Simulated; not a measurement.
## Puckered PAs monolayer in a perpendicular field

Aim: how the puckered PAs monolayer screens a field along its normal, and what the field does to its bands. A positive field points along +c.

Method: plane-wave DFT, PBE-D3(BJ), built-in PAW, in the first sound run; inputs show where later runs differ.

### 1. The structure

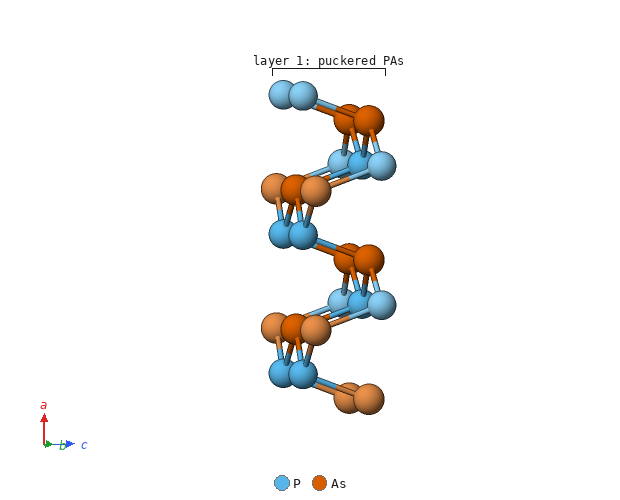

The starting structure, seen from the side, with the c axis across the page (phosphorus blue, arsenic orange). 2×1×1 cells are drawn. Some periodic images of atoms are drawn too.

The cell holds 4 atoms: 2 P and 2 As. Cell: a = 4.690 Å, b = 3.500 Å, c = 35.760 Å, α = 90.0°, β = 90.0°, γ = 90.0°. Vacuum lies along c.

### 2. Relaxation

The starting cell is a guess, so the in-plane lattice and the atoms are relaxed first, with the slab cut off from its images along the normal.

input.yaml reads:

```yaml
crystal:
  lattice:
    - [4.69, 0.0, 0.0]
    - [0.0, 3.5, 0.0]
    - [0.0, 0.0, 35.7600000002]
  atoms:
    - { symbol: P, position: [0.09, 0.0, 0.4670022371] }
    - { symbol: As, position: [0.41, 0.5, 0.4697986577] }
    - { symbol: As, position: [0.91, 0.0, 0.5302013423] }
    - { symbol: P, position: [0.59, 0.5, 0.5329977629] }
  periodic: [true, true, false]
kpoints:
  mp_grid: { grid: [8, 10, 1] }
hamiltonian:
  xc: pbe
  dispersion: d3bj
scf:
  occupations: { method: fermi_dirac, width: 0.05 }
  convergence: { dr2_threshold: 1.0e-09 }
relax:
  f_tol: 0.004
  max_steps: 90
  cell: {}
output:
  write_potential: true
  write_density: true
  volumetric_format: npy
```

Launch:

```bash
$ dft run input.yaml --threads 2 --pin off --max-ram 3072MiB --backend cpu --events-out ev --progress --plain --runs-dir out
```

Numbers of over 12 decimals in the logs are rounded to 6 here.

The log of the run:

```text
Warning: relax.cell: scf.convergence.dr2_threshold = 1e-9 eV is looser than the 2.61832196871e-10 eV advised for a relaxation that steers and ends on the stress (1e-10 eV for each atom of the cell: 4, times the square of relax.cell.stress_2d_tol = 0.05 N/m over 12.4 Å (the atoms' height at the walk's start and 5 Å past either face), 4.045e-2 GPa, over a crystal's default 0.05). What an SCF threshold leaves in a stress goes as its square root, and in the free energy as the threshold itself, and one threshold admits the most on a small cell: [figures from the program's tests cut] Set scf.convergence.dr2_threshold to 2.61832196871e-10 eV or tighter. [rest of the remark cut]
Engine: dft, x86_64-unknown-linux-gnu
Pseudopotentials: kind: paw
Pseudopotential: P, paw, valence charge 5, recommended cutoff 420 eV (normal), P.paw
Pseudopotential: As, paw, valence charge 15, recommended cutoff 420 eV (normal), As.paw
Functional definition: PBE
  parameter kappa = 0.804
  parameter beta = 0.066725
  exchange = pbe_x(kappa = kappa, mu = beta*pi^2/3)
  correlation = pbe_c(beta = beta)
Crystal: 4 atoms, lattice volume = 587.000 Å³
Basis set: ecut = 420 eV, 11447 PW (Γ), exchange–correlation on 64×48×480 points (8 copies of the dense FFT grid, shifted against one another)
Bands: 24, of which v1, the nominal top of the filled ones, is band 20 counted from 1 (19 counted from 0)
Symmetry: 4 space group operations
Space group: Pmn21 (ITA 31), of the structure as read, at distance tolerance 8.4e-5 Å
k-points: 30 of 80 (time reversal used)
Non-local potential: P, projectors of the file, l = 0: 2, l = 1: 2, l = 2: 2
Non-local potential: As, projectors of the file, l = 0: 2, l = 1: 2, l = 2: 3, l = 3: 1
PAW form: soft (Blöchl's): semilocal exchange-correlation on the pseudo side does not see the compensation charge
PAW one-centre angular grid: P, 110 points (default); XC on 64 Gauss nodes
PAW one-centre angular grid: As, 590 points (default); XC on 64 Gauss nodes
Initial density: superposition of atomic densities (neutral atoms: chi_scale 0, normalization atom), corrected by the library's trained network
Initial wavefunctions: pseudopotential atomic-orbital guess
Functional: x = pbe(κ = 0.804, μ = 0.219515), c = pbe(β = 0.066725)
SCF iter   1: F=—  HF=-11224.177964 eV  |F-HF|=—  |Δ(HF+E_count)|=         —  Δρ=1.15e-3  dr2=1.70e-2  ethr=1.77e-3  ⟨swp⟩=11.1  Hψ=4571  notcnv=0
preconditioner: auto → Resta (q_TF=auto, 1.744 Å⁻¹)  ε∞=1.6  [insulator: Δε(μ)=0.731 eV  Ē_g=8.549 eV  σ=0.050 eV  W_gap=1.00  n_scr=44 (ndim 8)  ℏωp=6.9 eV  f_vac=0.814  D(μ)=0.00/eV (n_scr^D=0)  ε∞_Penn≈1.6  vacuum switching on, ρ_ref=5.3e-3 e/Å³]
SCF iter   2: F=—  HF=-11224.176178 eV  |F-HF|=—  |Δ(HF+E_count)|=   1.79e-3  Δρ=4.68e-4  dr2=1.60e-3  ethr=4.25e-5  ⟨swp⟩=3.6  Hψ=1868  notcnv=0
SCF iter   3: F=—  HF=-11224.176204 eV  |F-HF|=—  |Δ(HF+E_count)|=   2.62e-5  Δρ=2.22e-4  dr2=1.83e-4  ethr=4.00e-6  ⟨swp⟩=3.0  Hψ=1290  notcnv=0
SCF iter   4: F=—  HF=-11224.176388 eV  |F-HF|=—  |Δ(HF+E_count)|=   1.83e-4  Δρ=7.70e-5  dr2=3.04e-5  ethr=4.59e-7  ⟨swp⟩=3.4  Hψ=1587  notcnv=0
SCF iter   5: F=—  HF=-11224.176414 eV  |F-HF|=—  |Δ(HF+E_count)|=   2.68e-5  Δρ=2.23e-5  dr2=2.81e-6  ethr=7.60e-8  ⟨swp⟩=3.2  Hψ=1606  notcnv=0
SCF iter   6: F=—  HF=-11224.176446 eV  |F-HF|=—  |Δ(HF+E_count)|=   3.21e-5  Δρ=4.67e-6  dr2=1.43e-7  ethr=7.04e-9  ⟨swp⟩=2.6  Hψ=1116  notcnv=0
SCF iter   7: F=—  HF=-11224.176446 eV  |F-HF|=—  |Δ(HF+E_count)|=   7.96e-8  Δρ=1.48e-6  dr2=1.08e-8  ethr=3.58e-10  ⟨swp⟩=3.2  Hψ=1252  notcnv=0
SCF iter   8: F=-11224.176447 eV  HF=-11224.176447 eV  |F-HF|=2.74e-9  |Δ(HF+E_count)|=   2.60e-8  Δρ=3.48e-7  dr2=5.86e-10  ethr=2.50e-12  ⟨swp⟩=9.8  Hψ=6086  notcnv=0
SCF 1 converged in 8 iterations: F = -11224.176447 eV  dr2 = 5.86e-10
  greatest PAW one-centre occupation: 0.999 electrons in one spin orbital (limit 2), on the As atom at site 1 (counted from 0), in its partial waves of l = 2
relax step   1: F+E_penalty+E_count = -11224.17644651 eV  Δ(F+E_penalty+E_count) = +0.000e0 eV  max|allowed force component| = 1.037e0 eV/Å  Δτ_max = 0.0000 Å  P = +0.952 N/m  Ω = 587.000 Å³  fix = [c, alpha, beta]  reactions: c +0.000 N/m  (8 SCF iters, accepted)
Crystal: 4 atoms, lattice volume = 566.864 Å³
Basis set: ecut = 420 eV, 11127 PW (Γ), exchange–correlation on 64×48×480 points (8 copies of the dense FFT grid, shifted against one another)
Initial density: handed on by an earlier stage of this run
Initial wavefunctions: those handed on with the density
iter 1 solved again at ethr=5.95e-5 eV; its pass at ethr=3.10e-3 eV (dr2=2.38e-2 eV) is discarded
SCF iter   1: F=—  HF=-11224.293745 eV  |F-HF|=—  |Δ(HF+E_count)|=         —  Δρ=2.42e-3  dr2=2.45e-2  ethr=5.95e-5  ⟨swp⟩=2.6  Hψ=5567  notcnv=0
preconditioner: auto → Resta (q_TF=auto, 1.754 Å⁻¹)  ε∞=1.7  [insulator: Δε(μ)=0.714 eV  Ē_g=8.494 eV  σ=0.050 eV  W_gap=1.00  n_scr=44 (ndim 8)  ℏωp=7.0 eV  f_vac=0.810  D(μ)=0.00/eV (n_scr^D=0)  ε∞_Penn≈1.7  vacuum switching on, ρ_ref=5.2e-3 e/Å³]
SCF iter   2: F=—  HF=-11224.289422 eV  |F-HF|=—  |Δ(HF+E_count)|=   4.32e-3  Δρ=1.22e-3  dr2=4.48e-3  ethr=5.95e-5  ⟨swp⟩=2.0  Hψ=1046  notcnv=0
SCF iter   3: F=—  HF=-11224.289784 eV  |F-HF|=—  |Δ(HF+E_count)|=   3.62e-4  Δρ=3.54e-4  dr2=7.46e-4  ethr=1.12e-5  ⟨swp⟩=3.0  Hψ=1356  notcnv=0
SCF iter   4: F=—  HF=-11224.289687 eV  |F-HF|=—  |Δ(HF+E_count)|=   9.76e-5  Δρ=1.04e-4  dr2=5.68e-5  ethr=1.86e-6  ⟨swp⟩=2.9  Hψ=1081  notcnv=0
SCF iter   5: F=—  HF=-11224.289678 eV  |F-HF|=—  |Δ(HF+E_count)|=   8.63e-6  Δρ=2.78e-5  dr2=8.96e-6  ethr=1.42e-7  ⟨swp⟩=3.0  Hψ=1485  notcnv=0
SCF iter   6: F=—  HF=-11224.289675 eV  |F-HF|=—  |Δ(HF+E_count)|=   3.17e-6  Δρ=7.47e-6  dr2=4.61e-7  ethr=2.24e-8  ⟨swp⟩=2.8  Hψ=1433  notcnv=0
SCF iter   7: F=—  HF=-11224.289704 eV  |F-HF|=—  |Δ(HF+E_count)|=   2.93e-5  Δρ=2.69e-6  dr2=5.61e-8  ethr=1.15e-9  ⟨swp⟩=3.3  Hψ=1572  notcnv=0
SCF iter   8: F=—  HF=-11224.289704 eV  |F-HF|=—  |Δ(HF+E_count)|=   1.60e-9  Δρ=8.08e-7  dr2=3.52e-9  ethr=1.40e-10  ⟨swp⟩=2.7  Hψ=1382  notcnv=0
SCF iter   9: F=-11224.289704 eV  HF=-11224.289704 eV  |F-HF|=7.13e-10  |Δ(HF+E_count)|=   1.51e-9  Δρ=1.79e-7  dr2=1.60e-10  ethr=2.50e-12  ⟨swp⟩=11.8  Hψ=5569  notcnv=0
SCF 2 converged in 9 iterations: F = -11224.289704 eV  dr2 = 1.60e-10
  greatest PAW one-centre occupation: 0.999 electrons in one spin orbital (limit 2), on the As atom at site 2 (counted from 0), in its partial waves of l = 2
[...]
relax step   5: F+E_penalty+E_count = -11224.32830668 eV  Δ(F+E_penalty+E_count) = -6.097e-3 eV  max|allowed force component| = 4.397e-2 eV/Å  Δτ_max = 0.0306 Å  P = -0.308 N/m  Ω = 567.940 Å³  energy of the carried Pulay correction = +3.619e-4 eV  fix = [c, alpha, beta]  reactions: c -0.000 N/m  (8 SCF iters, accepted)
relax step   6: F+E_penalty+E_count = -11224.33206639 eV  Δ(F+E_penalty+E_count) = -3.760e-3 eV  max|allowed force component| = 7.164e-2 eV/Å  Δτ_max = 0.0181 Å  P = +0.019 N/m  Ω = 558.797 Å³  energy of the carried Pulay correction = +5.398e-4 eV  fix = [c, alpha, beta]  reactions: c -0.000 N/m  (8 SCF iters, accepted)
relax step   7: F+E_penalty+E_count = -11224.33392160 eV  Δ(F+E_penalty+E_count) = -1.855e-3 eV  max|allowed force component| = 9.174e-3 eV/Å  Δτ_max = 0.0253 Å  P = -0.009 N/m  Ω = 554.948 Å³  energy of the carried Pulay correction = +6.156e-4 eV  fix = [c, alpha, beta]  reactions: c -0.000 N/m  (8 SCF iters, accepted)
relax step   8: F+E_penalty+E_count = -11224.33418415 eV  Δ(F+E_penalty+E_count) = -2.626e-4 eV  max|allowed force component| = 8.643e-3 eV/Å  Δτ_max = 0.0152 Å  P = +0.011 N/m  Ω = 552.761 Å³  energy of the carried Pulay correction = +6.589e-4 eV  fix = [c, alpha, beta]  reactions: c +0.000 N/m  (7 SCF iters, accepted)
relax step   9: F+E_penalty+E_count = -11224.33424031 eV  Δ(F+E_penalty+E_count) = -5.616e-5 eV  max|allowed force component| = 8.109e-3 eV/Å  Δτ_max = 0.0035 Å  P = -0.018 N/m  Ω = 552.007 Å³  energy of the carried Pulay correction = +6.738e-4 eV  fix = [c, alpha, beta]  reactions: c -0.000 N/m  (6 SCF iters, accepted)
relax step  10: F+E_penalty+E_count = -11224.33424097 eV  Δ(F+E_penalty+E_count) = -6.607e-7 eV  max|allowed force component| = 4.137e-3 eV/Å  Δτ_max = 0.0021 Å  P = +0.006 N/m  Ω = 552.330 Å³  energy of the carried Pulay correction = +6.674e-4 eV  fix = [c, alpha, beta]  reactions: c +0.000 N/m  (6 SCF iters, accepted)
relax step  11: F+E_penalty+E_count = -11224.33424576 eV  Δ(F+E_penalty+E_count) = -4.789e-6 eV  max|allowed force component| = 1.408e-4 eV/Å  Δτ_max = 0.0008 Å  P = -0.001 N/m  Ω = 552.299 Å³  energy of the carried Pulay correction = +6.680e-4 eV  fix = [c, alpha, beta]  reactions: c -0.000 N/m  (5 SCF iters, accepted)
Basis set: ecut = 420 eV, 10775 PW (Γ), exchange–correlation on 60×48×480 points (8 copies of the dense FFT grid, shifted against one another)
Initial wavefunctions: pseudopotential atomic-orbital guess (no wavefunctions were taken with the density)
iter 1 solved again at ethr=1.41e-6 eV; its pass at ethr=3.10e-3 eV (dr2=5.65e-4 eV) is discarded
SCF iter   1: F=—  HF=-11224.333777 eV  |F-HF|=—  |Δ(HF+E_count)|=         —  Δρ=1.50e-5  dr2=3.00e-7  ethr=1.41e-6  ⟨swp⟩=4.9  Hψ=7002  notcnv=0
eigensolver tolerance schedule: the retry pair's looser diagonalisation over-reported the residual by 1882.91 of it (diagonalisation noise at 6.03 of the residual, at the tolerance the schedule requests for it); recorded, not acted on — ethr = c·dr2/N_el stays at c = 1.0e-1
preconditioner: auto → Resta (q_TF=auto, 1.761 Å⁻¹)  ε∞=1.7  [insulator: Δε(μ)=0.585 eV  Ē_g=8.516 eV  σ=0.050 eV  W_gap=0.99  n_scr=42 (ndim 8)  ℏωp=7.1 eV  f_vac=0.812  D(μ)=0.00/eV (n_scr^D=0)  ε∞_Penn≈1.7  vacuum switching on, ρ_ref=5.3e-3 e/Å³]
SCF iter   2: F=—  HF=-11224.333801 eV  |F-HF|=—  |Δ(HF+E_count)|=   2.41e-5  Δρ=7.44e-6  dr2=9.02e-8  ethr=7.49e-10  ⟨swp⟩=4.6  Hψ=2271  notcnv=0
SCF iter   3: F=—  HF=-11224.333805 eV  |F-HF|=—  |Δ(HF+E_count)|=   4.40e-6  Δρ=2.70e-6  dr2=6.52e-8  ethr=2.26e-10  ⟨swp⟩=2.6  Hψ=1382  notcnv=0
SCF iter   4: F=—  HF=-11224.333805 eV  |F-HF|=—  |Δ(HF+E_count)|=   1.94e-7  Δρ=1.17e-6  dr2=2.39e-9  ethr=1.63e-10  ⟨swp⟩=2.9  Hψ=1117  notcnv=0
SCF iter   5: F=—  HF=-11224.333805 eV  |F-HF|=—  |Δ(HF+E_count)|=   2.18e-7  Δρ=2.49e-7  dr2=5.97e-10  ethr=2.50e-12  ⟨swp⟩=15.3  Hψ=6361  notcnv=0
SCF iter   6: F=-11224.333805 eV  HF=-11224.333805 eV  |F-HF|=1.65e-9  |Δ(HF+E_count)|=   3.34e-9  Δρ=5.31e-8  dr2=1.56e-11  ethr=1.49e-12  ⟨swp⟩=9.0  Hψ=4517  notcnv=0
SCF 12 converged in 6 iterations: F = -11224.333805 eV  dr2 = 1.56e-11
relax step  12: F+E_penalty+E_count = -11224.33380542 eV  Δ(F+E_penalty+E_count) = +4.403e-4 eV  max|allowed force component| = 1.911e-4 eV/Å  Δτ_max = 0.0000 Å  P = -0.004 N/m  Ω = 552.299 Å³  fix = [c, alpha, beta]  reactions: c -0.000 N/m  stress off target by 5.73e-3 N/m on what of the cell is left free  SCF on the basis re-selected at this cell (its energy is not comparable with the rows above)  (6 SCF iters)
basis re-selected at this cell: Δ(F+E_penalty+E_count) = +4.403e-4 eV, ΔP = -0.003 N/m vs the last step (what re-selecting the basis moved, of the pressure what is left beyond the Pulay correction that the steps carried, after the strain that the cell walked since its last selection, with what the two solves' SCF thresholds leave and, on support functions, any second-order correction that the steps lacked; it is no measure of the basis error at this ecutwfc). The dense FFT grid was sized anew with the basis: this SCF ran on 30×24×240 points, the steps before it on 32×24×240, so part of this shift can come from that change (see relax.cell in the input reference). [rest of the remark cut]
SCF converged after 6 iterations
Free energy (F): -11224.333805 eV
Harris-Foulkes:  -11224.333805 eV  (|F-HF|=1.65e-9)
Internal energy: -11224.333720 eV  (E = F + TS)
E sigma→0 (E₀):  -11224.333763 eV
Entropy (-TS):   -0.000085 eV (-0.021 meV/atom)
Fermi energy:    -4.135370 eV
--- Per-component energies (eV) ---
  E_band       = -1018.829209
  E_kinetic    = 343.347295
  E_local      = -73977.291116  (includes V_loc(G=0)·N_el)
  E_nonlocal   = -1272.811271
  E_hartree    = 36857.900253
  E_xc         = -279.948304
  E_vxc        = -277.885742  (∫ρ·V_xc dr)
  E_paw        = -4808.409510  (= ΣΔE_a)
  E_vpaw       = 450.011100  (= ΣTr[D̂ρ^β])
  E_aug_tail   = 0.000023  (compensation charges beyond the density's cutoff)
  E_ewald      = 31913.901104
  E_disp       = -1.022195  (pairwise vdW)
  E_smearing   = -0.000085  (= −TS)
  E_closure    = -0.000000  (closes the sum)
  Σ components = -11224.333805   (vs F -11224.333805, Δ=0.00e0)
--- Forces (eV/Å), atoms counted from 1 ---
  atom   1  P     -0.00001669    -0.00000000    -0.00019106
  atom   2  As     0.00001669     0.00000000    -0.00000558
  atom   3  As     0.00001669     0.00000000     0.00000558
  atom   4  P     -0.00001669    -0.00000000     0.00019106
  max |Σ_I F_I| component: 7.85e-9 eV/Å
--- 2D stress c σ (N/m, compression-positive) ---
       -0.005732      -0.000000       0.000000
       -0.000000      -0.002843       0.000000
        0.000000       0.000000      -0.000000
  P = ½ c Tr σ = -0.0043 N/m
--- Band table (eV; the first three rows and the last of 30) ---
  k-point 0: bands = [... 16 lower, -7.8491, -6.4137, -6.0996, -4.7209, -3.8521, -2.8360, -1.9582, -1.1452]
  k-point 1: bands = [... 16 lower, -8.2248, -6.5046, -6.3155, -4.7877, -3.7673, -2.0721, -1.7804, -1.3310]
  k-point 2: bands = [... 16 lower, -8.4622, -6.9097, -6.1763, -5.0452, -3.4970, -2.8043, -1.2520, -0.7121]
  k-point 29: bands = [... 16 lower, -9.0410, -9.0410, -6.1624, -6.1624, -2.0532, -2.0532, 0.1249, 0.1249]
  the weakly bound empty levels are not read free of the cell's end (no_gap_told)
--- Relaxed structure (11 steps of the walk, 11 accepted, 1 SCFs on fresh bases) ---
  F+E_penalty+E_count = -11224.33380542 eV   max|allowed force component| = 1.911e-4 eV/Å   (the final SCF, on the basis selected at the relaxed cell)
  cell:  # Å, volume = 552.2989 Å³
    - [4.386975, 0, 0]
    - [0, 3.520558, 0]
    - [0, 0, 35.7600000002]
  atoms:
    - { symbol: P, position: [0.069186, 0, 0.470707] }
    - { symbol: As, position: [0.430814, 0.500000, 0.465483] }
    - { symbol: As, position: [0.930814, 0, 0.534517] }
    - { symbol: P, position: [0.569186, 0.500000, 0.529293] }
```

It took 4.2 min on 2 threads of Intel Xeon Platinum 8375C at 2.90GHz (Ice Lake), shared host; peak memory 0.89 GiB.

The steps of the relaxation:

```tsv
step	energy less that of the first step (eV)	largest force component (eV/Å)	volume (Å³)
1	0.0000	1.0367	587.00
2	-0.1133	0.2358	566.86
3	-0.1327	0.1227	570.87
4	-0.1458	0.0876	571.51
5	-0.1519	0.0440	567.94
6	-0.1556	0.0716	558.80
7	-0.1575	0.0092	554.95
8	-0.1577	0.0086	552.76
9	-0.1578	0.0081	552.01
10	-0.1578	0.0041	552.33
11	-0.1578	0.0001	552.30
12*	-0.1574	0.0002	552.30
```

Relaxation steps marked * repeat the geometry before them on a plane-wave basis chosen anew for their cell, so energy and pressure can jump there.

Forces are held to the 4 operations that the run works with; a distortion that breaks them can't arise in this run.

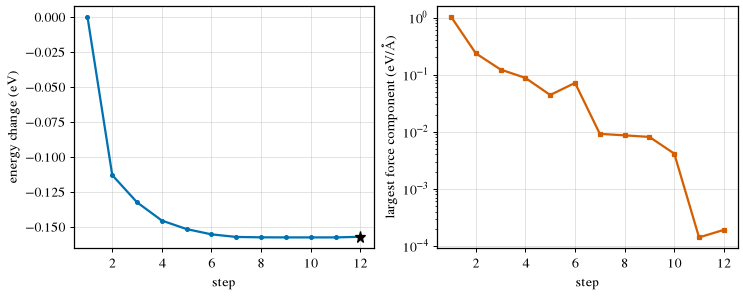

Energy and largest force along the relaxation. Stars mark steps on a basis chosen anew.

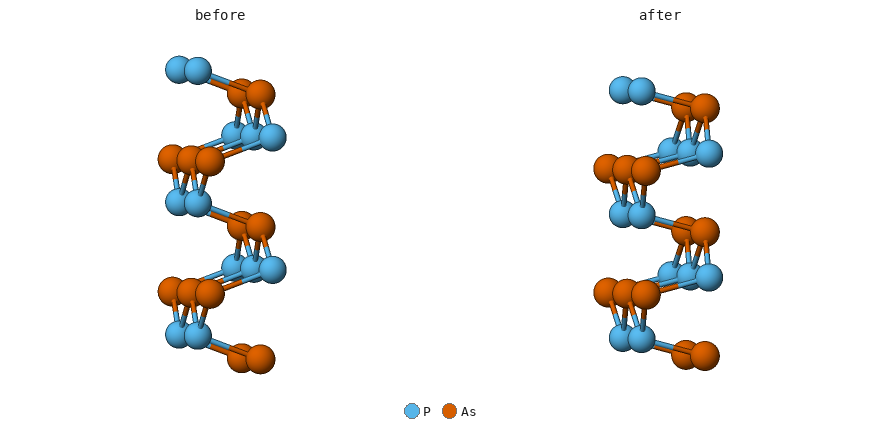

Before and after, at one scale.

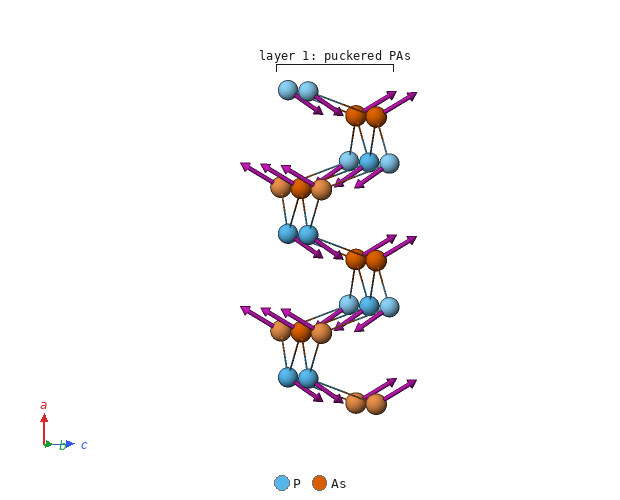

Displacements in the relaxation, exaggerated, measured against the changing cell; the longest in the cell stands for 0.18 Å. 2×1×1 cells are drawn. Some periodic images of atoms are drawn too.

```tsv
cell as run	before	after	change
a (Å)	4.690	4.387	-6.5 %
b (Å)	3.500	3.521	+0.6 %
```

The atoms that moved most (Å, along periodic axes as changes of fractional coordinates times the final cell, across vacuum about the mean position):

```tsv
atom	dx	dy	dz	length
As2	0.091	0.000	-0.154	0.179
As3	0.091	0.000	0.154	0.179
P4	-0.091	0.000	-0.132	0.161
P1	-0.091	0.000	0.132	0.161
```

Final coordinates:

```xyz
4
Lattice="4.3870 0.0000 0.0000 0.0000 3.5206 0.0000 0.0000 0.0000 35.7600" Properties=species:S:1:pos:R:3
P     0.3035    0.0000   16.8325
As    1.8900    1.7603   16.6457
As    4.0835    0.0000   19.1143
P     2.4970    1.7603   18.9275
```

The lattice constant a goes from 4.690 to 4.387 Å.

[end of part 1 of 4]

[Logs are printed without paths, hosts, clocks, repeated set-up lines and the standing remarks that a program may print on its own settings, such as how far it seeks lower states.]

[Hosts, paths, dates, database ids (printed as entryN), source tags and the programs' standing remarks are cut or masked in the printed files.]

[Maps of the electrostatic potential energy from the program leave out the sawtooth potential of an applied field or a dipole correction, so their vacuum need not be flat; planar profiles and work functions include it.]
